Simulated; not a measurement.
# Electronic density of states of amorphous (GeTe)₁₂(Sb₂Te₃)₁₀

Amorphous (GeTe)₁₂(Sb₂Te₃)₁₀. The cell has 74 atoms. It was melted and quenched with a machine-learned potential, then relaxed with the functional used here. A PBE calculation by the program (a plane-wave cutoff of 420 eV and the Γ point alone). The curves show what each element contributes.

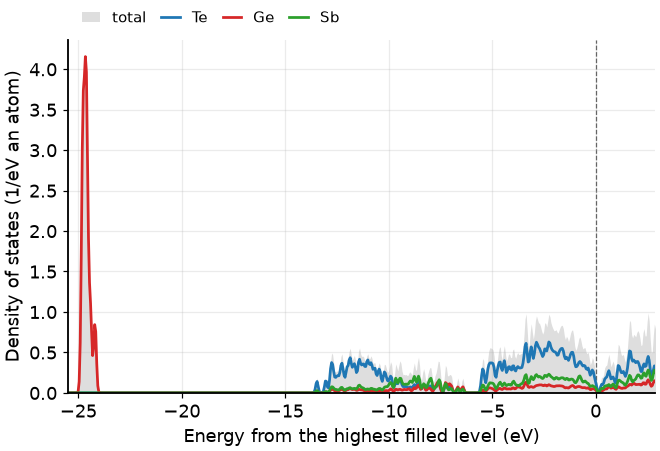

The gap between the highest filled and the lowest empty level is 0.3 eV. Only the Γ point was run; other k-points may narrow this a little. The uppermost 1.5 eV of filled states are mostly Te p (about 60 %), then Sb p (20 %). In the first eV above the gap, Te p has the largest share (about 50 %). The group between −25.0 and −24.1 eV holds 10 electrons a germanium atom: the Ge d shell. PBE as a rule gives too small a gap. Spin–orbit coupling is left out. This cell is one sample of the disorder; single levels at the edges of the gap, and with them its width, differ from sample to sample.

Measured cost: 38 s on 4 threads of Arm Neoverse V2, shared host (SCF and DOS, PBE+D3(BJ), Ge6Sb10Te21, 74 atoms, k-mesh 1×1×1, cutoff 420 eV).
